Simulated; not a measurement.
# Phonon sideband, S = 7.9

A model of a colour centre with displaced harmonic modes; the modes are chosen for illustration and stand for no material. The left panel shows two vibrations and how strongly an electronic transition excites each, the right one the spectrum that follows, at 4 K and 600 K. The transition without any vibration lies at 0.711 eV (dashed).

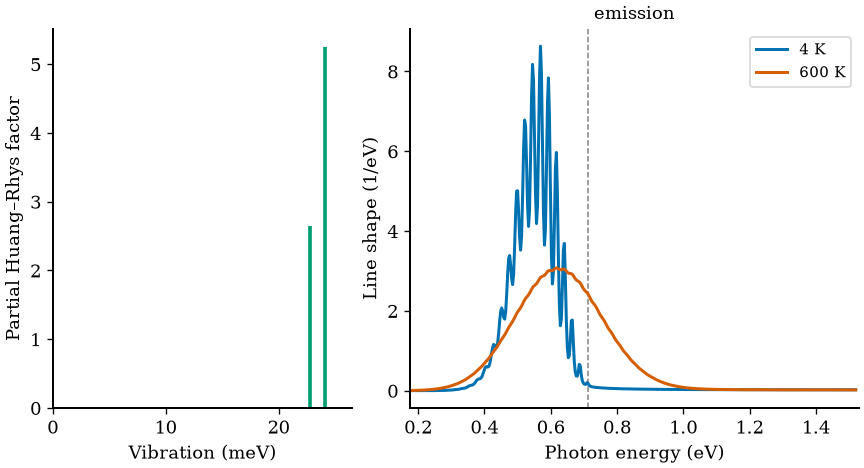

The Huang–Rhys factors add up to 7.90, the mean number of quanta that the transition leaves behind at low temperature. The mode at 24.1 meV carries the largest part of the relaxation energy, which is 0.19 eV in all. At absolute zero the zero-phonon line has a share exp(−7.90) = 0.00037 of the line shape, before the factor of the photon energy that emission and absorption add, so the spectrum is all sideband.

Values given without a source come from calculations.

Measured cost: 0.8 s on 1 thread of Arm Neoverse V2, shared host (sum-sidebands (post-processing)).
